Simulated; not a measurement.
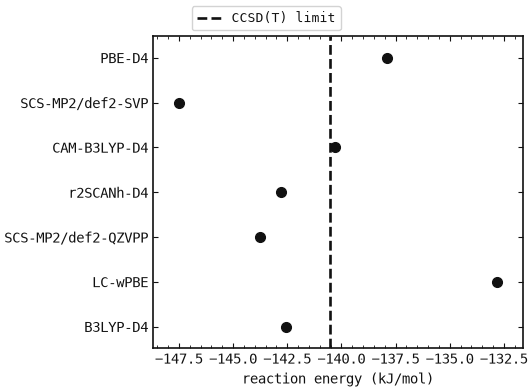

Electronic reaction energy of C₂H₅FSi (CC[Si]F) [singlet] + Si₂NH₇ ([SiH3]N[SiH3]) → Si₃NH₆F (F[Si]N([SiH3])[SiH3]) [singlet] + C₂H₆ (CC) (SMILES in brackets) at several levels (functionals in def2-TZVPP unless a basis is named), isolated molecules at PBE0-D4 triple-zeta geometries, minima by their frequencies, no zero-point or thermal terms. The line is frozen-core CCSD(T) at the basis limit (MP2 extrapolated from triple and quadruple zeta, plus CCSD(T) less MP2 in a smaller set). No dispersion term is added to LC-wPBE. The distance of SCS-MP2/def2-SVP and SCS-MP2/def2-QZVPP to the limit includes basis error.

> What do zero-point energy and temperature add?

Zero-point change 5.3 kJ/mol; at 298.15 K and 1 bar the CCSD(T) limit plus thermal terms gives an enthalpy of reaction of −136.4 and a free energy of −119.5 kJ/mol (harmonic PBE0-D4 modes, ideal gas).

> Which level comes closest to the line (CCSD(T) limit), and which misses most?

Closest CAM-B3LYP-D4 (−140.3 kJ/mol), against −140.5 kJ/mol; farthest LC-wPBE (−132.8 kJ/mol).

Known limits of this run: one conformer of each flexible molecule.
